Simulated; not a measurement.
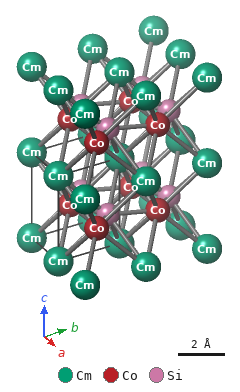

Starting structure of a crystal of CmCoSi (built on the BaPtSb type). The picture is a ball-and-stick view of the cell of the calculation, repeated 2 × 2 × 2 with one cell outlined, seen slightly off an axis.

Method: DFT PBEsol, scalar-relativistic, plane waves, PAW.

Input
```yaml
crystal:
  lattice:
    - [3.9436001682, 0.0, 0.0]
    - [-1.9718000841, 3.415257928, 0.0]
    - [0.0, 0.0, 3.9028953126]
  atoms:
    - { symbol: Cm, position: [0.0, 0.0, 0.0], spin: 7.21 }
    - { symbol: Co, position: [0.6666666667, 0.3333333333, 0.5], spin: -0.05 }
    - { symbol: Si, position: [0.3333333333, 0.6666666667, 0.5] }
basis:
  ecutwfc: 420
  ecutrho_ratio: 4
kpoints:
  mp_grid: { grid: [10, 10, 8] }
hamiltonian:
  xc: pbesol
scf:
  occupations: { method: gaussian, width: 0.05 }
  lower_state_search: "off"
output:
  forces: true
  stress: true
  eigenvalues: true
  populations: true
magnetization:
  spin_polarized: true
relax:
  f_tol: 0.01
  max_steps: 40
  cell: { stress_tol: 0.1, fix: [volume] }
checkpoint:
  read: start.run
  write: ck
  compress: false
  write_wavefunctions: false
  write_every: 100000
```

Predict the outcome.

Answer. The atoms keep their places relative to the cell (all moves are under 0.005 Å). The drawn cell changes at constant volume: a = b 3.944 → 3.968 Å (+0.6 %), c 3.903 → 3.855 Å (−1.2 %). Some distances before and after: Co2–Si3 2.277 → 2.291 Å, Cm1–Co2 2.999 → 2.994 Å, Cm1–Si3 2.999 → 2.994 Å. The space group stays P-6m2 (No. 187). The energy falls by 0.9 meV per atom in 2 accepted moves (3 points after the start). All forces vanish by symmetry, so only the cell relaxes. Pressure: 0.01 GPa at the start and −0.47 GPa at the end. The SCF was repeated once at an unchanged geometry on a basis and grid sized afresh for the cell, which shifted the energy by less than 0.05 meV per atom at most. The run may lie on a higher electronic state than the lowest, so the end point isn't shown to be the ground-state structure. The run took roughly 5 core-minutes on a shared host.

Step by step:

```json
{"step": "0", "E − E(0), meV/atom": "0.00", "pressure, GPa": "0.01", "note": ""}
{"step": "1", "E − E(0), meV/atom": "-0.62", "pressure, GPa": "-0.20", "note": ""}
{"step": "2", "E − E(0), meV/atom": "-0.92", "pressure, GPa": "-0.47", "note": ""}
{"step": "3", "E − E(0), meV/atom": "-0.94", "pressure, GPa": "-0.47", "note": "same geometry, new basis"}
```

Final geometry:

```
CELL_PARAMETERS angstrom
3.96792 0.00000 0.00000
-1.98396 3.43632 0.00000
0.00000 0.00000 3.85520
ATOMIC_POSITIONS crystal
Cm 0.00000 0.00000 0.00000
Co 0.66667 0.33333 0.50000
Si 0.33333 0.66667 0.50000
```

After the run, drawn alike:

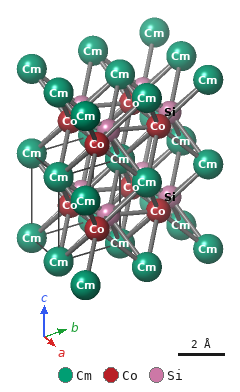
